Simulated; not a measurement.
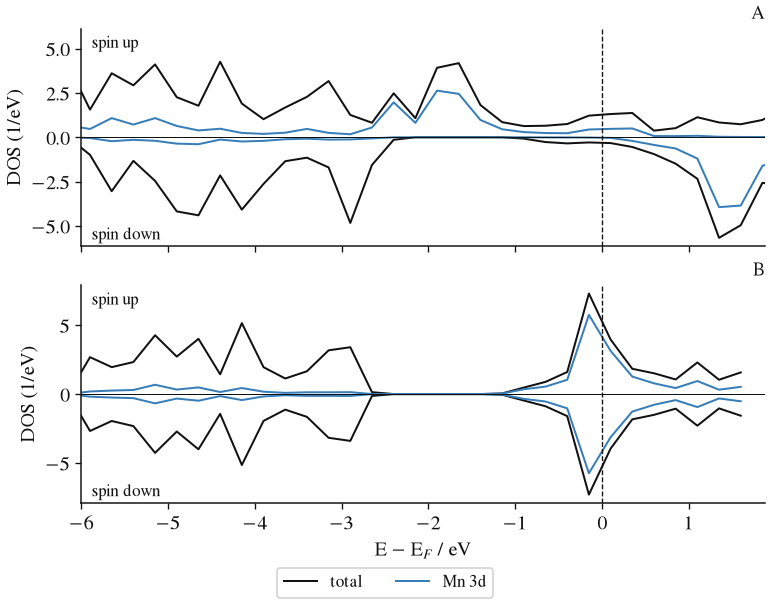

Spin-resolved densities of states of Ca2MnO3, space group Cm (No. 8), 6 atoms in the cell, a structure borrowed from another compound, in two magnetic states on the same cell (spin down negative; each from its own Fermi level; a run without spin polarisation is drawn as two equal halves). Computed with an electronic-structure code: DFT with PBEsol, PAW plane waves, spin-polarised, 5×5×2 k mesh, 420 eV cutoff.

> Which panel is which state: ferromagnetic and non-magnetic?

A is ferromagnetic (net moment 4.3 μB, local moments 4.4 μB in all, metal); B is non-magnetic (metal). Unequal spin channels mark a net moment; equal ones mean that moments cancel or are absent.

> Which of these states is lowest in energy?

The ferromagnetic one; the non-magnetic state lies 349 meV an atom higher. Other orders weren't compared here.

The structure was built from a prototype or by substitution, so it need not be a known phase. The atoms aren't at rest in this cell (largest force 2.6 eV/Å), so the relaxed material can differ.

Cost: of two timed runs behind this (inputs of 6 atoms), the shorter took 12 s of wall time and the longer 49 s, on one thread (processor not recorded). The program was a development build.
